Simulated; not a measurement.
# What relaxation does to 62SiO₂–21B₂O₃–8Na₂O–8MgO (mol %) glass

A 62SiO₂–21B₂O₃–8Na₂O–8MgO (mol %) glass at 2.50 g/cm³. 80 atoms were melted at 3000 K with Guillot and Sator's pair potential (2007) with the boron terms of Wang and co-workers (2018) and cooled to 300 K at 50 K/ps. After that the atoms were relaxed with PBEsol in the fixed cell. The plots compare the cell that the potential left with the relaxed one, as smoothed shares.

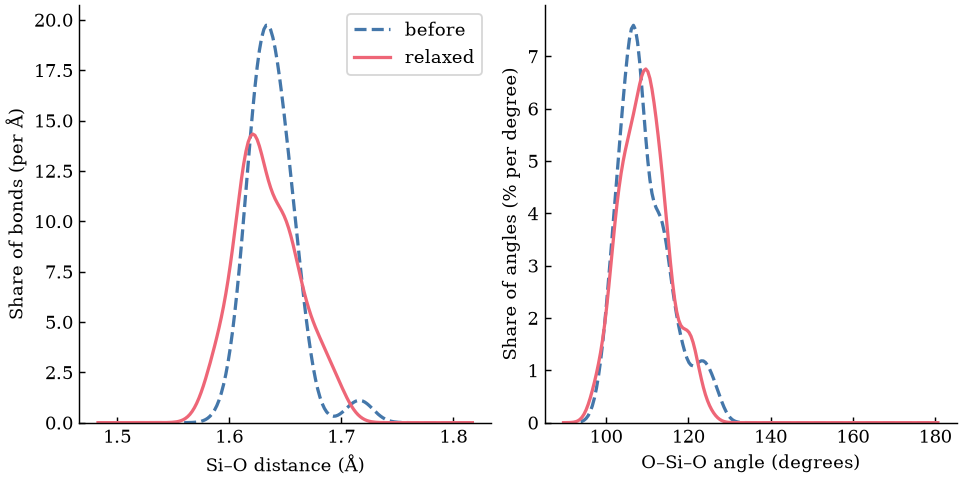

The mean Si–O bond goes from 1.639 to 1.634 Å, and its spread from 0.020 to 0.027 Å. The O–Si–O angles average 109.4° before and 109.4° after, with standard deviations of 6.3° and 5.7°. The relaxation frees 45 meV per atom. No Si atom changes its number of O neighbours.

Values given without a source come from calculations.

Run times and hardware (PBEsol, Na4Mg2Si15B10O49, 80 atoms, k-mesh 1×1×1, cutoff 420 eV), all on 4 threads of Arm Neoverse V1, shared host:

| run | wall time |
| --- | --- |
| SCF | 8.1 s |
| relaxation of atoms | 95 s |
